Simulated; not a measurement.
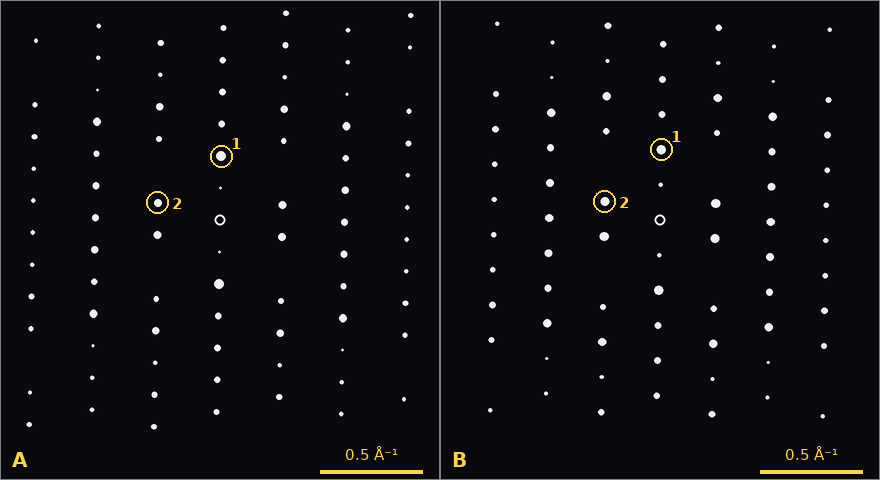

Kinematic electron diffraction patterns (200 kV, B = 0.5 Å², same scale) along [111] of the run's own cell, for the start and the end of one relaxation of Si3Pb with DFT PBE, scalar-relativistic, plane waves, PAW. k mesh 6×6×8. The start is a generated model structure, and the relaxation ends in the nearest stationary point of its symmetry, not necessarily the ground state. Spot 1 is -2 2 0 and spot 2 is -1 0 1 in both.

Start structure:

```
Si Pb
1.0
     6.66355    0.00000    0.00000
    -3.33178    5.77081    0.00000
     0.00000    0.00000    4.38219
Si Pb
6 2
Direct
  0.87272 0.74544 0.25000
  0.12728 0.87272 0.75000
  0.25456 0.12728 0.25000
  0.12728 0.25456 0.75000
  0.87272 0.12728 0.25000
  0.74544 0.87272 0.75000
  0.33333 0.66667 0.25000
  0.66667 0.33333 0.75000
```

Which pattern belongs to the start structure, and which to the relaxed one?

Answer. B is the start: its cell gives d(1) = 2.885 Å, d(2) = 3.490 Å and an angle of 72.4°. A is the relaxed structure, with d(1) = 3.169 Å (+9.8 %), d(2) = 3.150 Å (-9.7 %) and 75.6°.

Name reflections whose intensity changes strongly on relaxation.

Answer. 1 1 -2 goes from 46 to 24 % of the strongest spot; 1 -3 2 goes from 26 to 14 % of the strongest spot.

What did the relaxation do to the structure and the energy?

Answer. The volume changed by -0.1 % to 21.05 Å³ an atom; with the mean shift removed, the atoms moved by up to 0.11 Å relative to the cell; the space group stayed P6_3/mmc (No. 194); the free energy fell by 68 meV an atom. Relaxed cell: a = 7.319 Å, b = 7.319 Å, c = 3.630 Å, α = 90.00°, β = 90.00°, γ = 120.00°.

Timing: the PBE cell relaxation behind this (8 atoms in its input) took 2.6 min of wall time on one thread of Arm Neoverse V2, with a peak memory of 0.48 GiB. Command: `dft run input.yaml --threads 1 --pin off --max-ram 2560MiB --backend cpu --events-out ev --progress --plain --runs-dir out`. The host was shared, so the time is rough. The program was a development build.
